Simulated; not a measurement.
# Where K sits on Rh(111)

K atoms on one face of a Rh(111) slab of four planes, one for every nine atoms of the outermost plane. The atoms were relaxed with PBE. Deeper planes are drawn paler.

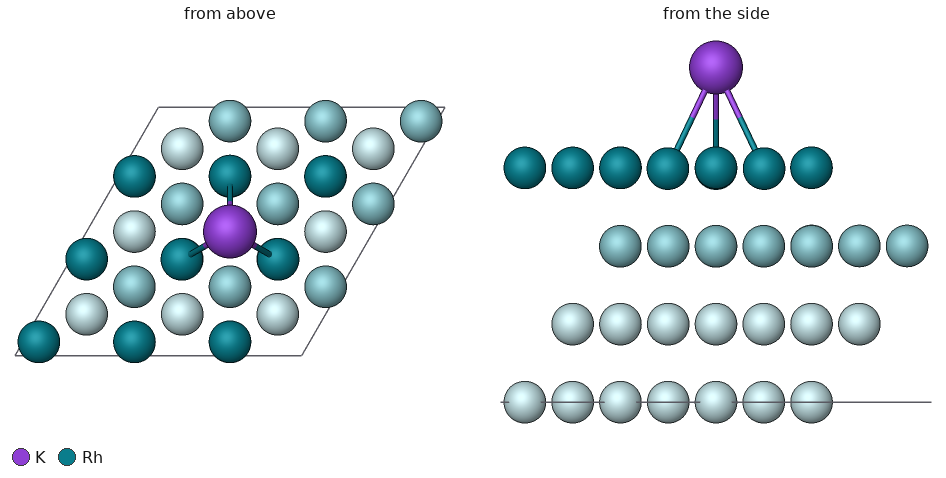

Each K sits in a hollow between three atoms, 2.83 Å above the outermost plane of Rh, with K–Rh distances of 3.24 Å. No atom of the second plane lies below it, which makes it the fcc hollow. Whether another site would be lower in energy isn't told by this run.

Cost of the run (relaxation of atoms, PBE, KRh36, 37 atoms, k-mesh 4×4×1, cutoff 420 eV): 10 min of wall time on 4 threads of Arm Neoverse V1, shared host.
